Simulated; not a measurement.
Nudged elastic band, with input and output: TaNH3Cl5

- system: TaNH3Cl5
- method: RKS PBE/def2-SVP

It belongs to a series of runs on one base structure; here: band between the two ends. Figures and captions count atoms from 1; the log counts them from 0 in places.

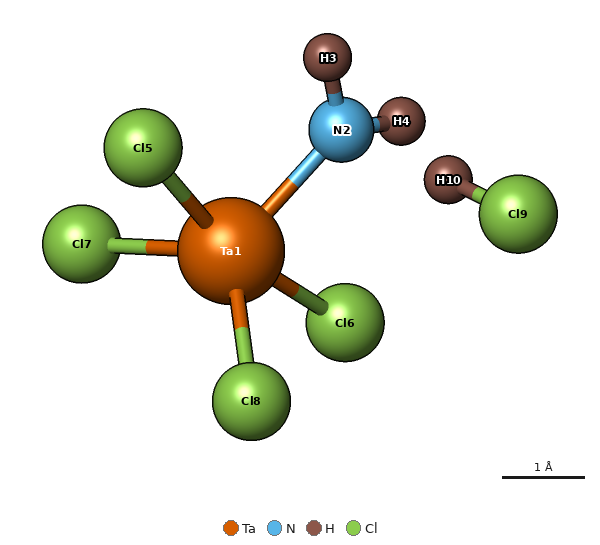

The starting structure (ball-and-stick view, seen at a tilt; atoms are numbered from 1 in the order of the input). Sticks mark near contacts.

The input
```yaml
crystal:
  periodic: [false, false, false]
  atoms:
    - { symbol: Ta, position_ang: [-0.052495, 0.254171, 0.026375] }
    - { symbol: "N", position_ang: [1.928686, 0.010799, 0.220295] }
    - { symbol: H, position_ang: [2.434999, 0.272773, 1.074166] }
    - { symbol: H, position_ang: [2.558186, -0.049542, -0.588488] }
    - { symbol: Cl, position_ang: [0.028216, 0.681737, 2.330612] }
    - { symbol: Cl, position_ang: [0.366525, -0.201962, -2.235356] }
    - { symbol: Cl, position_ang: [-0.966274, 2.322251, -0.441562] }
    - { symbol: Cl, position_ang: [-1.470806, -1.545988, 0.269824] }
    - { symbol: Cl, position_ang: [2.223952, -3.216224, 0.871645] }
    - { symbol: H, position_ang: [2.117812, -1.928414, 0.611987] }
basis:
  gaussian: { orbitals: def2-SVP }
hamiltonian:
  xc: pbe
neb:
  order_check: false
  images: 7
  f_tol: 0.03
  max_iterations: 60
  final_atoms:
    - { symbol: Ta, position_ang: [-0.01766912, -0.59155421, 0.19654363] }
    - { symbol: "N", position_ang: [2.27256361, 0.03288415, 0.23567207] }
    - { symbol: H, position_ang: [2.46994344, 0.68920156, 1.00479389] }
    - { symbol: H, position_ang: [2.56298789, 0.47884545, -0.64611753] }
    - { symbol: Cl, position_ang: [0.14572955, -0.04025446, 2.48833901] }
    - { symbol: Cl, position_ang: [0.48455418, -0.9701769, -2.07992402] }
    - { symbol: Cl, position_ang: [-0.26811531, 1.70442223, -0.28871141] }
    - { symbol: Cl, position_ang: [-2.23890126, -1.19023031, 0.15467964] }
    - { symbol: Cl, position_ang: [0.88940339, -2.71713233, 0.69761667] }
    - { symbol: H, position_ang: [2.86830464, -0.79640418, 0.37660603] }
  initial_path:
    images:
      - { positions_ang: [[-0.052495, 0.254171, 0.026375], [1.928686, 0.010799, 0.220295], [2.434999, 0.272773, 1.074166], [2.558186, -0.049542, -0.588488], [0.028216, 0.681737, 2.330612], [0.366525, -0.201962, -2.235356], [-0.966274, 2.322251, -0.441562], [-1.470806, -1.545988, 0.269824], [2.223952, -3.216224, 0.871645], [2.117812, -1.928414, 0.611987]] }
      - { positions_ang: [[-0.03649182, 0.19399984, 0.01336831], [2.07663156, -0.00572884, 0.16458589], [2.58376548, 0.06923914, 1.00303424], [2.68624659, 0.06326432, -0.63760653], [0.01923686, 0.5466028, 2.35820135], [0.28257776, -0.18002837, -2.29958522], [-1.01555502, 2.28735614, -0.36795137], [-1.42373792, -1.68149012, 0.2206365], [1.8708891, -2.95195724, 1.027457], [2.12523843, -1.74165665, 0.65735784]] }
      - { positions_ang: [[-0.02048864, 0.13382868, 0.00036163], [2.22457712, -0.02225669, 0.10887677], [2.73253196, -0.13429472, 0.93190247], [2.81430717, 0.17607063, -0.68672506], [0.01025771, 0.41146861, 2.3857907], [0.19863052, -0.15809475, -2.36381444], [-1.06483605, 2.25246127, -0.29434074], [-1.37666984, -1.81699225, 0.171449], [1.51782619, -2.68769048, 1.183269], [2.13266486, -1.5548993, 0.70272868]] }
      - { positions_ang: [[-0.00448545, 0.07365752, -0.01264506], [2.37252268, -0.03878453, 0.05316766], [2.88129844, -0.33782859, 0.86077071], [2.94236776, 0.28887695, -0.7358436], [0.00127857, 0.27633441, 2.41338004], [0.11468328, -0.13616112, -2.42804366], [-1.11411707, 2.21756641, -0.22073011], [-1.32960176, -1.95249437, 0.1222615], [1.16476329, -2.42342372, 1.339081], [2.14009129, -1.36814196, 0.74809952]] }
      - { positions_ang: [[0.01151773, 0.01348636, -0.02565174], [2.52046824, -0.05531237, -0.00254145], [3.03006492, -0.54136245, 0.78963895], [3.07042834, 0.40168326, -0.78496213], [-0.00770058, 0.14120021, 2.44096939], [0.03073604, -0.1142275, -2.49227288], [-1.1633981, 2.18267155, -0.14711948], [-1.28253368, -2.0879965, 0.073074], [0.81170038, -2.15915696, 1.494893], [2.14751771, -1.18138461, 0.79347035]] }
      - { positions_ang: [[0.00422102, -0.13777378, 0.0298971], [2.45849208, -0.03326324, 0.05701193], [2.89003455, -0.23372145, 0.84342768], [2.94356823, 0.42097381, -0.75025098], [0.03065695, 0.09583654, 2.4528118], [0.14419057, -0.32821485, -2.38918567], [-0.9395774, 2.06310922, -0.18251746], [-1.52162557, -1.86355495, 0.09347541], [0.83112613, -2.2986508, 1.29557392], [2.32771445, -1.0851395, 0.68925427]] }
      - { positions_ang: [[-0.0030757, -0.28903393, 0.08544594], [2.39651592, -0.01121411, 0.11656531], [2.75000418, 0.07391956, 0.89721642], [2.81670811, 0.44026436, -0.71553983], [0.06901448, 0.05047287, 2.4646542], [0.25764511, -0.5422022, -2.28609845], [-0.71575671, 1.94354689, -0.21791544], [-1.76071747, -1.6391134, 0.11387682], [0.85055188, -2.43814465, 1.09625484], [2.50791118, -0.9888944, 0.58503819]] }
      - { positions_ang: [[-0.01037241, -0.44029407, 0.14099479], [2.33453976, 0.01083502, 0.17611869], [2.60997381, 0.38156056, 0.95100516], [2.689848, 0.45955491, -0.68082868], [0.10737202, 0.0051092, 2.47649661], [0.37109964, -0.75618955, -2.18301124], [-0.49193601, 1.82398456, -0.25331343], [-1.99980936, -1.41467186, 0.13427823], [0.86997764, -2.57763849, 0.89693576], [2.68810791, -0.89264929, 0.48082211]] }
      - { positions_ang: [[-0.01766912, -0.59155421, 0.19654363], [2.27256361, 0.03288415, 0.23567207], [2.46994344, 0.68920156, 1.00479389], [2.56298789, 0.47884545, -0.64611753], [0.14572955, -0.04025446, 2.48833901], [0.48455418, -0.9701769, -2.07992402], [-0.26811531, 1.70442223, -0.28871141], [-2.23890126, -1.19023031, 0.15467964], [0.88940339, -2.71713233, 0.69761667], [2.86830464, -0.79640418, 0.37660603]] }
```

Launched with:
```bash
dft run input.yaml --threads 4 --pin off --max-ram 5120MiB --backend cpu --events-out ev --progress --plain --runs-dir out
```

The program's output
```
Engine: dft, aarch64-unknown-linux-gnu
Functional definition: PBE
  parameter kappa = 0.804
  parameter beta = 0.06672455060314922
  exchange = pbe_x(kappa = kappa, mu = beta*pi^2/3)
  correlation = pbe_c(beta = beta)
1625 factors; their error is unknown
mean field evaluation 1: about -65655.8650 eV, gradient 6.5e1 eV
mean field evaluation 2: about -65556.2749 eV, gradient 1.8e2 eV
mean field evaluation 4: about -65660.7914 eV, gradient 4.1e1 eV
mean field evaluation 8: about -65664.8312 eV, gradient 3.1e-1 eV
mean field evaluation 16: about -65664.7354 eV, gradient 2.4e-3 eV
mean field -65664.73544716 eV, -2413.1345185268 hartree, gradient 3.5e-5 eV, S^2 0.000000; 0 other end points of the search recorded, 0 dependent functions left out
the calculation of the forces begins
reference -65664.73551134 eV, -2413.1345208855 hartree; 54, 54 occupied and 97, 97 virtual orbitals, 1625 factors
1625 factors; their error is unknown
mean field evaluation 32: about -65666.1746 eV, gradient 1.4e-1 eV
mean field -65666.17464042 eV, -2413.1874079035 hartree, gradient 4.7e-5 eV, S^2 0.000000; 0 other end points of the search recorded, 0 dependent functions left out
[... from here on the field's lines of each further geometry are left out, up to the last ...]
NEB iter   1: max|band force component| = 1.113e1 eV/Å  barrier→ = 5.7699 eV  barrier← = 7.2091 eV  Δτ_max = 0.2000 Å  (381 SCF iters)
NEB iter   2: max|band force component| = 2.483e0 eV/Å  barrier→ = 2.8026 eV  barrier← = 4.2418 eV  Δτ_max = 0.2000 Å  (273 SCF iters)
NEB iter   3: max|band force component| = 1.804e0 eV/Å  barrier→ = 1.3712 eV  barrier← = 2.8104 eV  Δτ_max = 0.1980 Å  (255 SCF iters)
NEB iter   4: max|band force component| = 1.503e0 eV/Å  barrier→ = 0.9799 eV  barrier← = 2.4191 eV  Δτ_max = 0.1991 Å  (249 SCF iters)
NEB iter   5: max|band force component| = 2.093e0 eV/Å  barrier→ = 0.2506 eV  barrier← = 1.6898 eV  Δτ_max = 0.1014 Å  (240 SCF iters)
NEB iter   6: max|band force component| = 1.843e0 eV/Å  barrier→ = 0.1178 eV  barrier← = 1.5570 eV  Δτ_max = 0.1018 Å  (239 SCF iters)
NEB iter   7: max|band force component| = 9.050e-1 eV/Å  barrier→ = 0.0964 eV  barrier← = 1.5356 eV  Δτ_max = 0.1981 Å  (251 SCF iters)
NEB iter   8: max|band force component| = 5.069e-1 eV/Å  barrier→ = 0.0865 eV  barrier← = 1.5257 eV  Δτ_max = 0.1998 Å  (240 SCF iters)
NEB iter   9: max|band force component| = 4.919e-1 eV/Å  barrier→ = 0.1018 eV  barrier← = 1.5410 eV  CI = image 3  Δτ_max = 0.2000 Å  (242 SCF iters)
NEB iter  10: max|band force component| = 6.481e-1 eV/Å  barrier→ = 0.1747 eV  barrier← = 1.6139 eV  CI = image 3  Δτ_max = 0.1003 Å  (242 SCF iters)
NEB iter  11: max|band force component| = 5.375e-1 eV/Å  barrier→ = 0.1185 eV  barrier← = 1.5577 eV  CI = image 3  Δτ_max = 0.0748 Å  (241 SCF iters)
NEB iter  12: max|band force component| = 2.603e-1 eV/Å  barrier→ = 0.1008 eV  barrier← = 1.5400 eV  CI = image 3  Δτ_max = 0.0326 Å  (237 SCF iters)
NEB iter  13: max|band force component| = 1.373e-1 eV/Å  barrier→ = 0.0909 eV  barrier← = 1.5301 eV  CI = image 3  Δτ_max = 0.0282 Å  (222 SCF iters)
NEB iter  14: max|band force component| = 7.704e-2 eV/Å  barrier→ = 0.0865 eV  barrier← = 1.5256 eV  CI = image 3  Δτ_max = 0.0341 Å  (228 SCF iters)
NEB iter  15: max|band force component| = 3.782e-2 eV/Å  barrier→ = 0.0848 eV  barrier← = 1.5240 eV  CI = image 3  Δτ_max = 0.0287 Å  (225 SCF iters)
NEB iter  16: max|band force component| = 7.289e-2 eV/Å  barrier→ = 0.0848 eV  barrier← = 1.5240 eV  CI = image 3  Δτ_max = 0.0077 Å  (226 SCF iters)
the calculation of the forces begins
reference -65666.12935675 eV, -2413.1857437593 hartree; 54, 54 occupied and 97, 97 virtual orbitals, 1625 factors
1625 factors; their error is unknown
mean field evaluation 1184: about -65664.7436 eV, gradient 3.0e-1 eV
mean field -65664.65089258 eV, -2413.1314112032 hartree, gradient 1.5e-5 eV, S^2 0.000000; 1 other end points of the search recorded, 0 dependent functions left out
the calculation of the forces begins
reference -65664.65095705 eV, -2413.1314135726 hartree; 54, 54 occupied and 97, 97 virtual orbitals, 1625 factors
NEB iter  17: max|band force component| = 2.822e-2 eV/Å  barrier→ = 0.0846 eV  barrier← = 1.5237 eV  CI = image 3  Δτ_max = 0.0000 Å  (447 SCF iters)
```

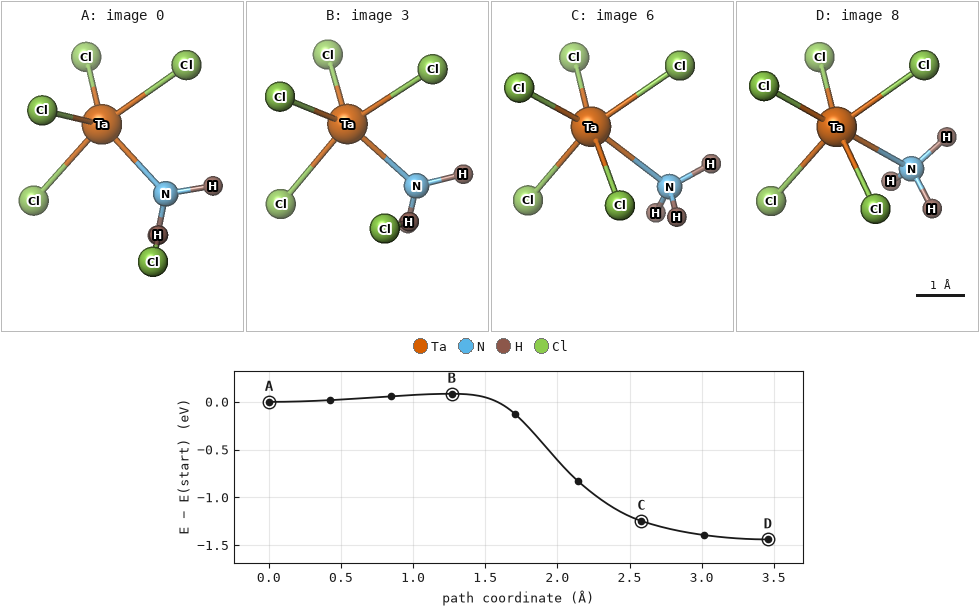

Images of the last band (counted from 0; ball-and-stick, seen at a tilt) above the energy along the path; the line is a cubic interpolation that uses the forces. The highest image is number 3, 0.085 eV above the start and 1.524 eV above the end (the climbing image); the end lies 1.439 eV below the start. The path is 3.46 Å long. The band converged in 17 iterations.

```
Total energy: -65664.65095705 eV, -2413.1314135726 hartree
Atom 0 at     0.048824    -0.001773     0.091331 Å, force    -0.015863     0.023009    -0.006771 eV/Å
Atom 1 at     2.091427     0.117550     0.203311 Å, force     0.013295     0.009115     0.003534 eV/Å
Atom 2 at     2.579178     0.474057     1.033464 Å, force    -0.004994    -0.001191     0.002736 eV/Å
Atom 3 at     2.691159     0.155123    -0.629154 Å, force    -0.007719    -0.002283    -0.004872 eV/Å
Atom 4 at     0.193952     0.272234     2.413430 Å, force     0.000240    -0.006827     0.000376 eV/Å
Atom 5 at     0.494763    -0.596543    -2.130311 Å, force     0.000289    -0.007337     0.002066 eV/Å
Atom 6 at    -0.819899     2.063188    -0.360704 Å, force     0.010053    -0.012081     0.002588 eV/Å
Atom 7 at    -1.765101    -1.451410     0.247713 Å, force    -0.000425     0.000774     0.000245 eV/Å
Atom 8 at     1.542001    -2.824240     0.733802 Å, force    -0.009656    -0.026184     0.003023 eV/Å
Atom 9 at     2.112498    -1.608586     0.536616 Å, force     0.014779     0.023004    -0.002925 eV/Å
Dipole moment:     0.521624     0.405200    -0.043078 e Å
this run last wrote the band of iteration 17 to [file]
```

The last band as extended XYZ (Å, eV, eV/Å)
```
10
Properties=species:S:1:pos:R:3:forces:R:3 image=0 energy=-65664.73545
Ta   -0.0525    0.2542    0.0264   -0.0038   0.0008  -0.0003
N     1.9287    0.0108    0.2203    0.0018   0.0003   0.0008
H     2.4350    0.2728    1.0742    0.0014  -0.0004   0.0000
H     2.5582   -0.0495   -0.5885    0.0018  -0.0005  -0.0003
Cl    0.0282    0.6817    2.3306   -0.0004   0.0005   0.0010
Cl    0.3665   -0.2020   -2.2354   -0.0004  -0.0003  -0.0006
Cl   -0.9663    2.3223   -0.4416    0.0001   0.0003  -0.0001
Cl   -1.4708   -1.5460    0.2698    0.0003  -0.0014   0.0000
Cl    2.2240   -3.2162    0.8716   -0.0009   0.0026  -0.0007
H     2.1178   -1.9284    0.6120    0.0001  -0.0020   0.0002
10
Properties=species:S:1:pos:R:3:forces:R:3 image=1 energy=-65664.71761
Ta   -0.0222    0.1868    0.0413   -0.0046   0.0154  -0.0027
N     1.9809    0.0744    0.2106   -0.0104  -0.0089  -0.0001
H     2.4816    0.3697    1.0569   -0.0087  -0.0137   0.0022
H     2.6033    0.0427   -0.6054   -0.0079  -0.0137   0.0024
Cl    0.0759    0.5300    2.3585   -0.0100   0.0276  -0.0046
Cl    0.4104   -0.3659   -2.1957   -0.0096   0.0268  -0.0076
Cl   -0.9082    2.2526   -0.4303   -0.0071   0.0180  -0.0039
Cl   -1.5554   -1.5300    0.2664    0.0193  -0.0057   0.0025
Cl    1.9937   -3.1274    0.8419    0.0401  -0.0243   0.0076
H     2.1087   -1.8333    0.5953   -0.0012  -0.0214   0.0043
10
Properties=species:S:1:pos:R:3:forces:R:3 image=2 energy=-65664.67745
Ta    0.0118    0.1066    0.0624   -0.0029   0.0323  -0.0061
N     2.0334    0.1173    0.2013   -0.0166   0.0027  -0.0018
H     2.5317    0.4348    1.0409   -0.0117  -0.0116   0.0027
H     2.6478    0.1067   -0.6212   -0.0119  -0.0124   0.0005
Cl    0.1388    0.3876    2.3854   -0.0113   0.0216  -0.0049
Cl    0.4555   -0.5079   -2.1551   -0.0109   0.0215  -0.0053
Cl   -0.8599    2.1687   -0.4050   -0.0033   0.0266  -0.0057
Cl   -1.6661   -1.4850    0.2590    0.0178  -0.0069   0.0028
Cl    1.7681   -2.9984    0.7996    0.0538  -0.0386   0.0112
H     2.1077   -1.7308    0.5722   -0.0029  -0.0352   0.0066
10
Properties=species:S:1:pos:R:3:forces:R:3 image=3 energy=-65664.65089
Ta    0.0488   -0.0018    0.0913   -0.0159   0.0230  -0.0068
N     2.0914    0.1176    0.2033    0.0133   0.0091   0.0035
H     2.5792    0.4741    1.0335   -0.0050  -0.0012   0.0027
H     2.6912    0.1551   -0.6292   -0.0077  -0.0023  -0.0049
Cl    0.1940    0.2722    2.4134    0.0002  -0.0068   0.0004
Cl    0.4948   -0.5965   -2.1303    0.0003  -0.0073   0.0021
Cl   -0.8199    2.0632   -0.3607    0.0101  -0.0121   0.0026
Cl   -1.7651   -1.4514    0.2477   -0.0004   0.0008   0.0002
Cl    1.5420   -2.8242    0.7338   -0.0097  -0.0262   0.0030
H     2.1125   -1.6086    0.5366    0.0148   0.0230  -0.0029
10
Properties=species:S:1:pos:R:3:forces:R:3 image=4 energy=-65664.85991
Ta    0.0326   -0.1179    0.1189   -0.0417  -0.4151   0.0559
N     2.1796   -0.0658    0.2382    0.3091  -0.5767   0.1201
H     2.5937    0.4497    1.0268    0.0141  -0.0553   0.0052
H     2.6947    0.1361   -0.6295    0.0083  -0.0490   0.0174
Cl    0.2136    0.2788    2.4176    0.0187   0.0334   0.0097
Cl    0.4884   -0.5804   -2.1306    0.0191   0.0309   0.0011
Cl   -0.7822    1.9976   -0.3302    0.0978  -0.2504   0.0534
Cl   -1.8175   -1.4587    0.2586   -0.1689  -0.0700   0.0044
Cl    1.3908   -2.7167    0.6949   -0.4857   0.3778  -0.1048
H     2.1752   -1.3231    0.4749    0.2292   0.9743  -0.1623
10
Properties=species:S:1:pos:R:3:forces:R:3 image=5 energy=-65665.56499
Ta    0.0156   -0.2889    0.1516   -0.0437  -0.5575   0.1026
N     2.2505   -0.0815    0.2447    0.2358  -0.0797   0.0075
H     2.6204    0.4678    1.0297    0.0933   0.0561   0.0075
H     2.7179    0.1591   -0.6377    0.0907   0.0619  -0.0131
Cl    0.2239    0.2673    2.4247    0.0203   0.0037   0.0138
Cl    0.4898   -0.5718   -2.1321    0.0251  -0.0038  -0.0076
Cl   -0.7385    1.8907   -0.2941    0.1702  -0.3392   0.0734
Cl   -1.9143   -1.4899    0.2597   -0.3408  -0.0743  -0.0061
Cl    1.1606   -2.6209    0.6507   -0.7847   0.3215  -0.1095
H     2.3428   -1.1323    0.4423    0.5338   0.6113  -0.0685
10
Properties=species:S:1:pos:R:3:forces:R:3 image=6 energy=-65665.98091
Ta   -0.0129   -0.4332    0.1734   -0.0445  -0.1680   0.0311
N     2.2892   -0.0434    0.2437    0.0584   0.0415  -0.0032
H     2.6242    0.5475    1.0159    0.0073   0.0992  -0.0236
H     2.7271    0.2410   -0.6423    0.0075   0.0993  -0.0126
Cl    0.2182    0.2005    2.4341    0.0025  -0.0873   0.0157
Cl    0.4993   -0.6443   -2.1197    0.0033  -0.0886   0.0177
Cl   -0.6480    1.7903   -0.2784    0.1208  -0.1278   0.0315
Cl   -2.0746   -1.4336    0.2326   -0.2066   0.0801  -0.0284
Cl    0.9796   -2.6042    0.6382   -0.2303   0.0157  -0.0185
H     2.5667   -1.0209    0.4420    0.2815   0.1359  -0.0096
10
Properties=species:S:1:pos:R:3:forces:R:3 image=7 energy=-65666.12929
Ta   -0.0257   -0.5226    0.1863   -0.0082  -0.0393   0.0065
N     2.2880   -0.0029    0.2407    0.0045   0.0178  -0.0075
H     2.5597    0.6493    0.9898   -0.0295   0.0437  -0.0123
H     2.6681    0.3386   -0.6534   -0.0312   0.0464  -0.0078
Cl    0.1913    0.0710    2.4619   -0.0089  -0.0659   0.0166
Cl    0.4921   -0.7940   -2.1020   -0.0082  -0.0668   0.0094
Cl   -0.4691    1.7443   -0.2725    0.0882  -0.0196   0.0092
Cl   -2.1844   -1.3141    0.1943   -0.0538   0.0611  -0.0153
Cl    0.9082   -2.6619    0.6532   -0.0348  -0.0291   0.0032
H     2.7406   -0.9079    0.4412    0.0819   0.0518  -0.0020
10
Properties=species:S:1:pos:R:3:forces:R:3 image=8 energy=-65666.17464
Ta   -0.0177   -0.5916    0.1965    0.0041   0.0042  -0.0016
N     2.2726    0.0329    0.2357   -0.0074  -0.0026  -0.0012
H     2.4699    0.6892    1.0048    0.0028   0.0015   0.0001
H     2.5630    0.4788   -0.6461    0.0029   0.0016   0.0001
Cl    0.1457   -0.0403    2.4883   -0.0019  -0.0014   0.0039
Cl    0.4846   -0.9702   -2.0799   -0.0009  -0.0034  -0.0020
Cl   -0.2681    1.7044   -0.2887   -0.0024   0.0015   0.0000
Cl   -2.2389   -1.1902    0.1547    0.0005   0.0021  -0.0001
Cl    0.8894   -2.7171    0.6976    0.0013  -0.0039   0.0003
H     2.8683   -0.7964    0.3766    0.0011   0.0004   0.0004
```

Key numbers

- outcome: converged
- highest image above the start: 0.085 eV
- highest image above the end: 1.524 eV
- hardware: 4 threads of Arm Neoverse V2, 24 GiB of memory available, shared host
- wall time: 4.8 min (CPU time 18 min)
- peak memory: 0.26 GiB

Remarks

Whether the highest image is a saddle point, and of what order, was not checked.
